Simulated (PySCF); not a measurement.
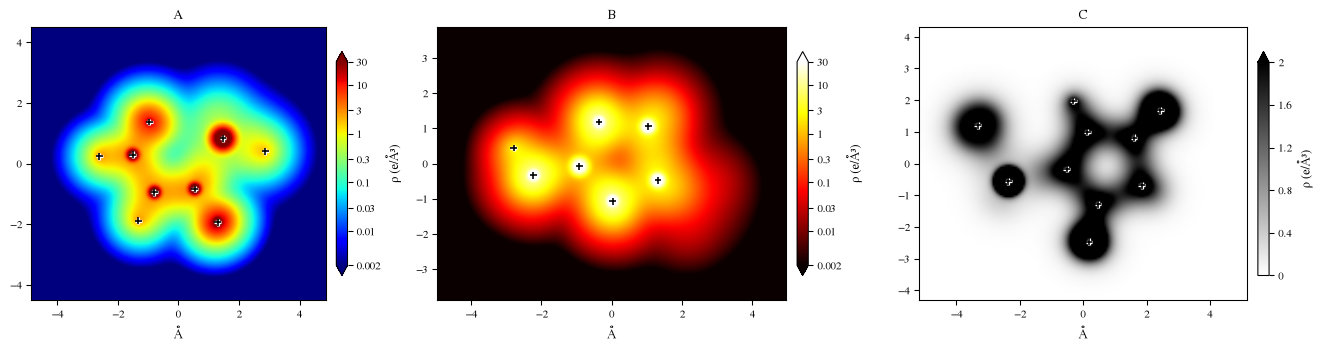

The total electron density of 3 systems, each on a plane through atoms (crosses mark nuclei in the plane).

Computed with PySCF 2.14.0, wB97X-D/def2-SVPD, SCF density, gas phase.

System 1: C4H6BNO3, the plane of atoms C5, C2 and O9. Geometry: GFN2-xTB.

```xyz
15

C    -1.7524    0.5527    0.1477
C    -0.4464   -0.0300   -0.3975
C    -0.6872   -0.6251   -1.7059
N    -0.8714   -1.1087   -2.7242
C     0.2010   -1.0884    0.5556
O     1.4705   -0.5751    0.8704
B     1.6376    0.6352    0.2210
O     2.7307    1.3993    0.3045
O     0.5394    0.9842   -0.5208
H    -2.1117    1.3288   -0.5237
H    -2.5035   -0.2295    0.2294
H    -1.5699    0.9923    1.1254
H    -0.3819   -1.2044    1.4748
H     0.3138   -2.0627    0.0687
H     3.4272    1.0393    0.8527
```

System 2: C5H5ClO2Si, the plane of atoms C2, C9 and C7. Geometry: GFN2-xTB.

```xyz
14

O    -2.7182    1.4987    0.2303
C    -1.7660    0.7754    0.1021
C    -0.3415    1.1511    0.2545
C     0.4761    0.1088    0.0456
Si    2.3603   -0.0134    0.1009
Cl    3.0555    1.8174    0.5628
C    -0.3255   -1.0982   -0.2753
O     0.1294   -2.1874   -0.5125
C    -1.7861   -0.7020   -0.2469
H    -0.0450    2.1555    0.5047
H     2.7313   -0.9554    1.1503
H     2.8361   -0.3969   -1.2231
H    -2.3411   -1.2773    0.4961
H    -2.2660   -0.8769   -1.2115
```

System 3: C4H5FO3Si (SMILES O=C/C=C(/F)[SiH2]OC=O), the plane of atoms F5, C4 and Si6. Geometry: GFN2-xTB.

```yaml
atoms:
  - { symbol: O, position_ang: [0.6243, 0.8140, -1.2919] }
  - { symbol: C, position_ang: [1.3451, 1.1348, -0.3683] }
  - { symbol: C, position_ang: [1.5676, 0.2810, 0.7737] }
  - { symbol: C, position_ang: [0.8484, -0.8483, 0.7924] }
  - { symbol: F, position_ang: [1.0075, -1.7143, 1.7957] }
  - { symbol: Si, position_ang: [-0.4310, -1.3264, -0.5507] }
  - { symbol: O, position_ang: [-1.7642, -0.3412, -0.6508] }
  - { symbol: C, position_ang: [-2.0300, 0.8098, -0.0901] }
  - { symbol: O, position_ang: [-1.3818, 1.3583, 0.7497] }
  - { symbol: H, position_ang: [1.8698, 2.1009, -0.3808] }
  - { symbol: H, position_ang: [2.2593, 0.5698, 1.5490] }
  - { symbol: H, position_ang: [0.1010, -1.5292, -1.8824] }
  - { symbol: H, position_ang: [-1.0417, -2.5313, 0.0224] }
  - { symbol: H, position_ang: [-2.9750, 1.2215, -0.4900] }
```

**Match each panel to its system.**

Panel A is system 3, C4H5FO3Si: the plane holds O, C, F, Si and H. C–O (1.21 Å): ρ at the midpoint is about 3.3 e/Å³. Panel B is system 1, C4H6BNO3: the plane holds C, O, B and H. B–O (1.34 Å): the density is about 2.3 e/Å³ at the midpoint. Panel C is system 2, C5H5ClO2Si: the plane holds O, C, Si, Cl and H. C–O (1.20 Å): ρ is about 3.4 e/Å³ halfway.

Cost: 3 timed runs behind this (TDDFT wB97X-D/def2-SVPD; inputs of 14 to 15 atoms) needed 2 to 2.1 min of wall time each, on one thread of Arm Neoverse N1. The hosts were shared with other jobs, which can slow a run.
